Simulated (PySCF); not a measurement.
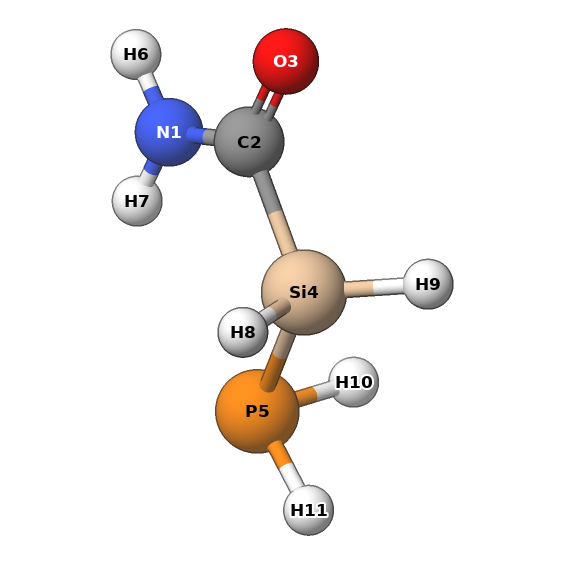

The computed structure is the end point of a PBE0-D3(BJ)/def2-SVP optimisation. No frequency run is at hand to confirm it as a minimum. Properties computed with B3LYP/pcJ-1 indirect spin-spin coupling, non-relativistic, gas phase (PySCF 2.14.0). Isotopes: 13C, 1H, 15N, 17O, 31P, 29Si.

Give the spin–spin coupling constants of these pairs, with the number of bonds between them: N1/H6, Si4/H9, C2/P5, Si4/H10, P5/H8, O3/P5.

```json
{"pair": "N1, H6", "bonds apart": "1", "J (Hz)": "−91.8"}
{"pair": "Si4, H9", "bonds apart": "1", "J (Hz)": "−244.4"}
{"pair": "C2, P5", "bonds apart": "2", "J (Hz)": "18.6"}
{"pair": "Si4, H10", "bonds apart": "2", "J (Hz)": "5.6"}
{"pair": "P5, H8", "bonds apart": "2", "J (Hz)": "28.6"}
{"pair": "O3, P5", "bonds apart": "3", "J (Hz)": "−1.6"}
```

The B3LYP/pcJ-1 indirect spin-spin coupling run behind this (11 atoms in its input) took 27 s on one thread (processor not recorded).
